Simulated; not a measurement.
Single-point calculation, with input and output: LuFe2Ge2 (part 1 of 2)

The run: single-point calculation of LuFe2Ge2 (I4/mmm, 10 atoms in the cell). Method and program: DFT LDA, scalar-relativistic, plane waves, PAW, spin-polarised.

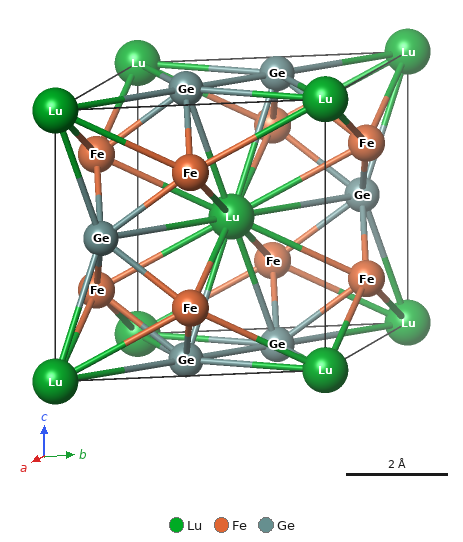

*The structure (ball-and-stick view of the cell of the calculation, seen slightly off an axis).*

Input:
```yaml
crystal:
  lattice:
    - [1.9470704301, -1.9470704301, -4.8102854482]
    - [1.9470704301, -1.9470704301, 4.8102854482]
    - [-3.8941408602, -3.8941408602, 0.0]
  atoms:
    - { symbol: Lu, position: [0.0, 0.0, 0.0] }
    - { symbol: Fe, position: [-0.5, 0.0, -0.25], spin: 2.5 }
    - { symbol: Fe, position: [0.0, 0.5, -0.25], spin: -2.5 }
    - { symbol: Ge, position: [-0.3707767399, 0.3707767399, 0.0] }
    - { symbol: Ge, position: [-0.6292232601, 0.6292232601, 0.0] }
    - { symbol: Lu, position: [0.5, 0.5, 0.5] }
    - { symbol: Fe, position: [0.0, 0.5, 0.25], spin: -2.5 }
    - { symbol: Fe, position: [0.5, 1.0, 0.25], spin: 2.5 }
    - { symbol: Ge, position: [0.1292232601, 0.8707767399, 0.5] }
    - { symbol: Ge, position: [-0.1292232601, 1.1292232601, 0.5] }
basis:
  ecutwfc: 420
  ecutrho_ratio: 4
kpoints:
  mp_grid: { grid: [6, 6, 6] }
hamiltonian:
  xc: lda
scf:
  occupations: { method: gaussian, width: 0.05 }
  lower_state_search: "off"
output:
  forces: true
  stress: true
  eigenvalues: true
  populations: true
magnetization:
  spin_polarized: true
```

Launch command:
```bash
dft run input.yaml --threads 2 --pin off --max-ram 5120MiB --backend cpu --events-out ev --progress --plain --runs-dir out
```

What the program printed:
```
Lu: projections on atomic orbitals take those of the free atom [Kr 4d10] 4f14 5s2 5p6 5d1 6s2, of charge +0.00 (hamiltonian.pseudopotentials.projection_atoms); the dataset's partial waves leave at most 5.1e-5 of an orbital's norm unspanned inside its sphere
Engine: dft, aarch64-unknown-linux-gnu
Pseudopotentials: kind: paw
Pseudopotential: Lu, paw, valence charge 25, recommended cutoff 420 eV (normal), Lu.paw
Pseudopotential: Fe, paw, valence charge 16, recommended cutoff 420 eV (normal), Fe.paw
Pseudopotential: Ge, paw, valence charge 14, recommended cutoff 420 eV (normal), Ge.paw
Functional definition: SPW92
  exchange = slater_x
  correlation = pw_c
Crystal: 10 atoms, lattice volume = 145.890 Å³
Basis set: ecut = 420 eV, 2835 PW (Γ)
Bands: 108, of which v1, the nominal top of the filled ones, is band 85 counted from 1 (84 counted from 0)
Symmetry: 8 space group operations
Space group: Cccm (ITA 66), of the structure as read, at distance tolerance 5.3e-5 Å
Magnetic group: BNS 66.500 (UNI 598), of the structure as read, at distance tolerance 5.3e-5 Å
k-points: 52 of 216
Non-local potential: Lu, projectors of the file, l = 0: 3, l = 1: 2, l = 2: 2, l = 3: 3
Non-local potential: Fe, projectors of the file, l = 0: 3, l = 1: 2, l = 2: 3, l = 3: 1
Non-local potential: Ge, projectors of the file, l = 0: 2, l = 1: 2, l = 2: 3, l = 3: 1
PAW form: soft (Blöchl's): semilocal exchange-correlation on the pseudo side does not see the compensation charge
PAW frozen core: Lu, regenerated for the run's functional, and the local potential with it (the file was generated under x = pbe(κ = 0.804, μ = 0.2195149727645171), c = pbe(β = 0.06672455060314922))
PAW frozen core: Fe, regenerated for the run's functional, and the local potential with it (the file was generated under x = pbe(κ = 0.804, μ = 0.2195149727645171), c = pbe(β = 0.06672455060314922))
PAW frozen core: Ge, regenerated for the run's functional, and the local potential with it (the file was generated under x = pbe(κ = 0.804, μ = 0.2195149727645171), c = pbe(β = 0.06672455060314922))
PAW one-centre angular grid: Lu, 590 points (default); XC on 64 Gauss nodes
PAW one-centre angular grid: Fe, 590 points (default); XC on 64 Gauss nodes
PAW one-centre angular grid: Ge, 590 points (default); XC on 64 Gauss nodes
Initial density: superposition of atomic densities (chi_scale 0.1, normalization cell, long waves kept (reshape's long-wave potential 0.00 eV rms))
Starting moments: Σ|m| = 10 μB on 4 of 10 sites
Starting magnetic order: antiferromagnet; a translation exchanges its spin sublattices: spin-degenerate at every k-point
Initial wavefunctions: pseudopotential atomic-orbital guess
Functional: x = slater, c = lda
iter 1 solved again at ethr=2.60e-3 eV; its pass at ethr=3.10e-3 eV (dr2=4.43e0 eV) is discarded
SCF iter   1: F=—  HF=-63534.614315 eV  |F-HF|=—  |Δ(HF+E_count)|=         —  Δρ=5.99e-2 (↑5.99e-2 ↓5.99e-2)  dr2=4.43e0  dr2_m=3.22e0  M=0.000 μB ∫|m|=6.847 μB  β_m=0.30  ethr=2.60e-3  ⟨swp⟩=1.7  Hψ=31866  notcnv=0
preconditioner: auto → Kerker (q_TF=auto, 2.799 Å⁻¹)  [metal: Δε(μ)=0.016 eV  Ē_g=15.739 eV  σ=0.050 eV  W_gap=0.18  n_scr=58 (ndim 8)  ℏωp=35.6 eV  f_vac=0.000  D(μ)=6.38/eV (n_scr^D=58)]
spin=Collinear: Kerker preconditioning applied to the charge; magnetization (m = ρ↑ − ρ↓) channel mixes plain (no charge-response kernel on spin).
SCF iter   2: F=—  HF=-63534.091453 eV  |F-HF|=—  |Δ(HF+E_count)|=   5.23e-1  Δρ=4.69e-2 (↑4.69e-2 ↓4.69e-2)  dr2=2.82e0  dr2_m=2.54e0  M=0.000 μB ∫|m|=6.245 μB  β_m=0.30  ethr=2.60e-3  ⟨swp⟩=3.5  Hψ=11321  notcnv=0
SCF iter   3: F=—  HF=-63533.939272 eV  |F-HF|=—  |Δ(HF+E_count)|=   1.52e-1  Δρ=3.99e-2 (↑3.99e-2 ↓3.99e-2)  dr2=1.48e0  dr2_m=1.80e0  M=0.000 μB ∫|m|=5.911 μB  β_m=0.30  ethr=1.66e-3  ⟨swp⟩=2.9  Hψ=7790  notcnv=0  defer=824
SCF iter   4: F=—  HF=-63533.648333 eV  |F-HF|=—  |Δ(HF+E_count)|=   2.91e-1  Δρ=2.83e-2 (↑2.83e-2 ↓2.83e-2)  dr2=9.34e-2  dr2_m=1.04e0  M=0.000 μB ∫|m|=5.755 μB  β_m=0.30  ethr=8.69e-4  ⟨swp⟩=3.2  Hψ=9848  notcnv=0  defer=829
SCF iter   5: F=—  HF=-63533.697982 eV  |F-HF|=—  |Δ(HF+E_count)|=   4.96e-2  Δρ=2.59e-2 (↑2.59e-2 ↓2.59e-2)  dr2=1.39e-1  dr2_m=8.82e-1  M=0.000 μB ∫|m|=5.392 μB  β_m=0.30  ethr=5.50e-5  ⟨swp⟩=3.0  Hψ=14555  notcnv=0  defer=833
SCF iter   6: F=—  HF=-63533.761111 eV  |F-HF|=—  |Δ(HF+E_count)|=   6.31e-2  Δρ=2.20e-2 (↑2.20e-2 ↓2.20e-2)  dr2=1.53e-2  dr2_m=6.42e-1  M=0.000 μB ∫|m|=5.164 μB  β_m=0.30  ethr=5.50e-5  ⟨swp⟩=2.0  Hψ=7276  notcnv=0  defer=833
SCF iter   7: F=—  HF=-63533.809860 eV  |F-HF|=—  |Δ(HF+E_count)|=   4.87e-2  Δρ=1.95e-2 (↑1.95e-2 ↓1.95e-2)  dr2=3.09e-3  dr2_m=5.10e-1  M=0.000 μB ∫|m|=4.922 μB  β_m=0.30  ethr=8.98e-6  ⟨swp⟩=2.2  Hψ=9286  notcnv=0  defer=833
SCF iter   8: F=—  HF=-63533.851729 eV  |F-HF|=—  |Δ(HF+E_count)|=   4.19e-2  Δρ=1.76e-2 (↑1.76e-2 ↓1.76e-2)  dr2=1.81e-3  dr2_m=4.12e-1  M=0.000 μB ∫|m|=4.693 μB  β_m=0.30  ethr=1.82e-6  ⟨swp⟩=2.8  Hψ=11380  notcnv=0  defer=833
SCF iter   9: F=—  HF=-63533.885685 eV  |F-HF|=—  |Δ(HF+E_count)|=   3.40e-2  Δρ=1.60e-2 (↑1.60e-2 ↓1.60e-2)  dr2=1.45e-3  dr2_m=3.41e-1  M=0.000 μB ∫|m|=4.473 μB  β_m=0.30  ethr=1.06e-6  ⟨swp⟩=2.1  Hψ=10362  notcnv=0  defer=833
SCF iter  10: F=—  HF=-63533.914095 eV  |F-HF|=—  |Δ(HF+E_count)|=   2.84e-2  Δρ=1.42e-2 (↑1.42e-2 ↓1.42e-2)  dr2=3.95e-3  dr2_m=2.67e-1  M=0.000 μB ∫|m|=4.296 μB  β_m=0.30  ethr=8.55e-7  ⟨swp⟩=2.2  Hψ=10061  notcnv=0  defer=827
SCF iter  11: F=—  HF=-63533.937370 eV  |F-HF|=—  |Δ(HF+E_count)|=   2.33e-2  Δρ=1.36e-2 (↑1.36e-2 ↓1.36e-2)  dr2=7.96e-3  dr2_m=2.46e-1  M=0.000 μB ∫|m|=4.075 μB  β_m=0.30  ethr=8.55e-7  ⟨swp⟩=2.2  Hψ=9793  notcnv=0  defer=827
SCF iter  12: F=—  HF=-63533.956694 eV  |F-HF|=—  |Δ(HF+E_count)|=   1.93e-2  Δρ=1.22e-2 (↑1.22e-2 ↓1.22e-2)  dr2=7.55e-4  dr2_m=1.97e-1  M=0.000 μB ∫|m|=3.914 μB  β_m=0.30  ethr=8.55e-7  ⟨swp⟩=2.3  Hψ=9545  notcnv=0  defer=827
SCF iter  13: F=—  HF=-63533.973781 eV  |F-HF|=—  |Δ(HF+E_count)|=   1.71e-2  Δρ=1.15e-2 (↑1.15e-2 ↓1.15e-2)  dr2=6.47e-3  dr2_m=1.75e-1  M=0.000 μB ∫|m|=3.736 μB  β_m=0.30  ethr=4.44e-7  ⟨swp⟩=2.6  Hψ=9523  notcnv=0  defer=827
Mixer restart at iter 13: flushing history
spin-set hold released at iteration 13 (site moments contracting): the magnetisation degrees of freedom join the quasi-Newton model from the next iteration; the mixer history was flushed
SCF iter  14: F=—  HF=-63533.987951 eV  |F-HF|=—  |Δ(HF+E_count)|=   1.42e-2  Δρ=1.05e-2 (↑1.05e-2 ↓1.05e-2)  dr2=1.57e-3  dr2_m=1.46e-1  M=0.000 μB ∫|m|=3.589 μB  β_m=0.28  ethr=4.44e-7  ⟨swp⟩=2.4  Hψ=10044  notcnv=0  defer=827
SCF iter  15: F=—  HF=-63534.045820 eV  |F-HF|=—  |Δ(HF+E_count)|=   5.79e-2  Δρ=1.04e-2 (↑1.04e-2 ↓1.04e-2)  dr2=2.19e-1  dr2_m=9.78e-2  M=0.000 μB ∫|m|=3.002 μB  β_m=0.13  ethr=4.44e-7  ⟨swp⟩=3.7  Hψ=14887  notcnv=0  defer=827
SCF iter  16: F=—  HF=-63534.050254 eV  |F-HF|=—  |Δ(HF+E_count)|=   4.43e-3  Δρ=5.70e-3 (↑5.70e-3 ↓5.70e-3)  dr2=2.53e-3  dr2_m=4.24e-2  M=0.000 μB ∫|m|=2.643 μB  β_m=0.60  ethr=4.44e-7  ⟨swp⟩=3.5  Hψ=14432  notcnv=0  defer=840
SCF iter  17: F=—  HF=-63534.081969 eV  |F-HF|=—  |Δ(HF+E_count)|=   3.17e-2  Δρ=1.76e-3 (↑1.76e-3 ↓1.76e-3)  dr2=9.70e-4  dr2_m=3.90e-3  M=0.000 μB ∫|m|=1.432 μB  β_m=0.80  ethr=4.44e-7  ⟨swp⟩=4.2  Hψ=13744  notcnv=0  defer=840
SCF iter  18: F=—  HF=-63534.088050 eV  |F-HF|=—  |Δ(HF+E_count)|=   6.08e-3  Δρ=9.19e-4 (↑9.19e-4 ↓9.19e-4)  dr2=1.88e-3  dr2_m=7.38e-4  M=0.000 μB ∫|m|=0.836 μB  β_m=0.90  ethr=4.44e-7  ⟨swp⟩=2.9  Hψ=12594  notcnv=0  defer=840
SCF iter  19: F=—  HF=-63534.089484 eV  |F-HF|=—  |Δ(HF+E_count)|=   1.43e-3  Δρ=4.66e-4 (↑4.66e-4 ↓4.66e-4)  dr2=1.11e-4  dr2_m=2.27e-4  M=0.000 μB ∫|m|=0.519 μB  β_m=0.95  ethr=4.44e-7  ⟨swp⟩=2.2  Hψ=9964  notcnv=0  defer=840
SCF iter  20: F=—  HF=-63534.089844 eV  |F-HF|=—  |Δ(HF+E_count)|=   3.60e-4  Δρ=3.23e-4 (↑3.23e-4 ↓3.23e-4)  dr2=1.40e-4  dr2_m=1.03e-4  M=0.000 μB ∫|m|=0.381 μB  β_m=0.83  ethr=6.52e-8  ⟨swp⟩=3.0  Hψ=12522  notcnv=0  defer=840
SCF iter  21: F=—  HF=-63534.090051 eV  |F-HF|=—  |Δ(HF+E_count)|=   2.07e-4  Δρ=2.68e-4 (↑2.68e-4 ↓2.68e-4)  dr2=3.08e-4  dr2_m=4.43e-5  M=0.000 μB ∫|m|=0.272 μB  β_m=0.73  ethr=6.52e-8  ⟨swp⟩=3.0  Hψ=10406  notcnv=0  defer=840
SCF iter  22: F=—  HF=-63534.090160 eV  |F-HF|=—  |Δ(HF+E_count)|=   1.09e-4  Δρ=2.24e-4 (↑2.24e-4 ↓2.24e-4)  dr2=2.82e-4  dr2_m=1.66e-5  M=0.000 μB ∫|m|=0.172 μB  β_m=0.61  ethr=6.52e-8  ⟨swp⟩=2.4  Hψ=9349  notcnv=0  defer=840
SCF iter  23: F=—  HF=-63534.090227 eV  |F-HF|=—  |Δ(HF+E_count)|=   6.71e-5  Δρ=1.46e-4 (↑1.46e-4 ↓1.46e-4)  dr2=1.68e-4  dr2_m=6.72e-7  M=0.000 μB ∫|m|=0.003 μB  β_m=0.51  ethr=6.52e-8  ⟨swp⟩=2.9  Hψ=11778  notcnv=0  defer=840
SCF iter  24: F=—  HF=-63534.090157 eV  |F-HF|=—  |Δ(HF+E_count)|=   6.97e-5  Δρ=1.22e-4 (↑1.22e-4 ↓1.22e-4)  dr2=1.34e-5  dr2_m=1.44e-5  M=0.000 μB ∫|m|=0.142 μB  β_m=0.72  ethr=6.52e-8  ⟨swp⟩=2.3  Hψ=9726  notcnv=0  defer=840
SCF iter  25: F=—  HF=-63534.090203 eV  |F-HF|=—  |Δ(HF+E_count)|=   4.56e-5  Δρ=4.02e-5 (↑4.02e-5 ↓4.02e-5)  dr2=4.01e-6  dr2_m=4.76e-7  M=0.000 μB ∫|m|=0.023 μB  β_m=0.86  ethr=7.88e-9  ⟨swp⟩=3.0  Hψ=14074  notcnv=0  defer=840
SCF iter  26: F=—  HF=-63534.090203 eV  |F-HF|=—  |Δ(HF+E_count)|=   6.24e-7  Δρ=7.94e-6 (↑7.94e-6 ↓7.94e-6)  dr2=2.74e-7  dr2_m=2.31e-9  M=0.000 μB ∫|m|=0.000 μB  β_m=0.79  ethr=2.36e-9  ⟨swp⟩=2.0  Hψ=9239  notcnv=0  defer=840
SCF iter  27: F=—  HF=-63534.090203 eV  |F-HF|=—  |Δ(HF+E_count)|=   1.05e-7  Δρ=7.45e-6 (↑7.45e-6 ↓7.45e-6)  dr2=2.85e-7  dr2_m=4.21e-9  M=0.000 μB ∫|m|=0.002 μB  β_m=0.79  ethr=1.61e-10  ⟨swp⟩=2.9  Hψ=10167  notcnv=0  defer=840
iter 28 did not close the SCF: its close was put off for a magnetic moment that had not settled (scf_convergence_deferred on its scf_iter line)
SCF iter  28: F=-63534.090203 eV  HF=-63534.090203 eV  |F-HF|=5.42e-8  |Δ(HF+E_count)|=   2.79e-8  Δρ=3.30e-6 (↑3.30e-6 ↓3.30e-6)  dr2=5.65e-8  dr2_m=3.19e-10  M=0.000 μB ∫|m|=0.001 μB  β_m=0.67  ethr=5.88e-11  ⟨swp⟩=12.2  Hψ=36543  notcnv=0
SCF iter  29: F=-63534.090203 eV  HF=-63534.090203 eV  |F-HF|=3.64e-10  |Δ(HF+E_count)|=   4.26e-9  Δρ=4.08e-7 (↑4.08e-7 ↓4.08e-7)  dr2=9.76e-10  dr2_m=2.05e-11  M=0.000 μB ∫|m|=0.000 μB  ethr=3.32e-11  ⟨swp⟩=3.0  Hψ=19765  notcnv=0
WARN: the starting moments were not kept: the SCF closed with an absolute magnetisation of 8.7e-5 μB, where they sum to 10 μB in size (4 sites). That is at most 0.1 of that sum. Measured as dr2_m measures the in/out step, that magnetisation stands 2.7e-9 eV from none, at or under the dr2_threshold of 1.0e-7 eV: it is no larger than a step whose dr2_m would equal this threshold. The system may hold no moment; this SCF shows only that its start led to no more than that. To try another start: raise the starting moments (crystal.atoms[].spin, magnetization.per_species, magnetization.initial_magnetization, or on a non-collinear deck that types none of these the spinor_matrix: blocks that start its atoms; where the total moment is fixed, keep their sum and leave initial_magnetization as it is; typed ones take the place of any that the run laid by itself, positive ones on a crystal's lanthanoids without a Hubbard term where scf.initial_density.shell_occupations: [] is typed) or, if the notice of its spin-set hold's release reads "site moments contracting" or "site moments show no strong build", lengthen the hold (scf.mixing.spin_hold: { on: { confirm: 4 } }). Each may lead to a state that holds a moment. A second SCF, from the converged charge density, with the starting moments and any scf.initial_density.shell_occupations laid on it anew, would have followed, and was not run: the deck does not ask for one (magnetization.retry_lost_moments is false, the default). To let it run, set magnetization.retry_lost_moments: true and run the deck again, where that key's refused combinations let it; where memory then withholds it, that run's warning says so.
SCF 1 converged in 29 iterations: F = -63534.090203 eV  dr2 = 9.76e-10
  greatest PAW one-centre occupation: 1.002 electrons in one spin orbital (limit 2), on the Fe atom at site 7 (counted from 0), in its partial waves of l = 1
```

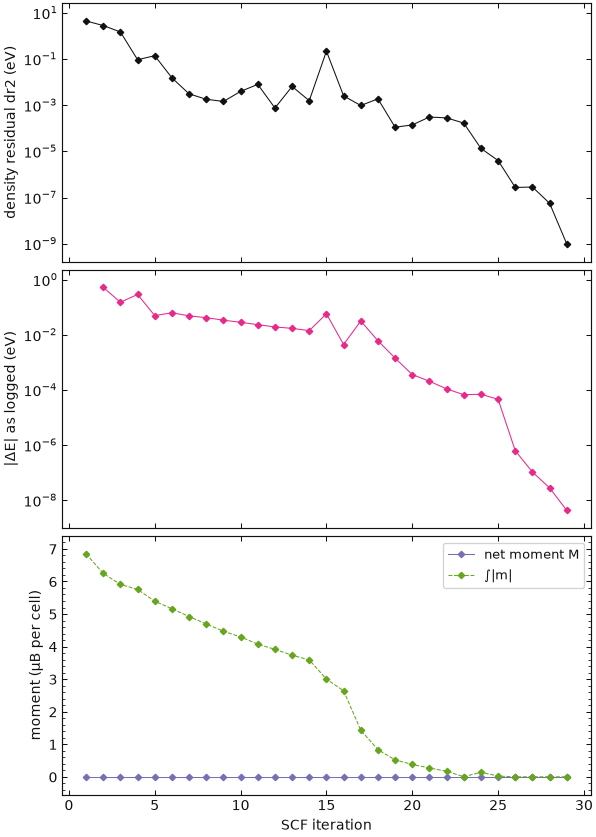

*Convergence of the self-consistent field: density residual dr2, size of the energy change and magnetic moment against the SCF iteration.*

The residual falls unevenly and jumps up by a factor of two or more 5 times on the way down. The net moment stays at 0.0 μB per cell, and ∫|m| falls to zero.

Time and hardware: the LDA single point behind this (10 atoms in its input) needed 1.8 min on 2 threads of Arm Neoverse V1, with a peak memory of 1.2 GiB. The host was shared, and the program was a development build.
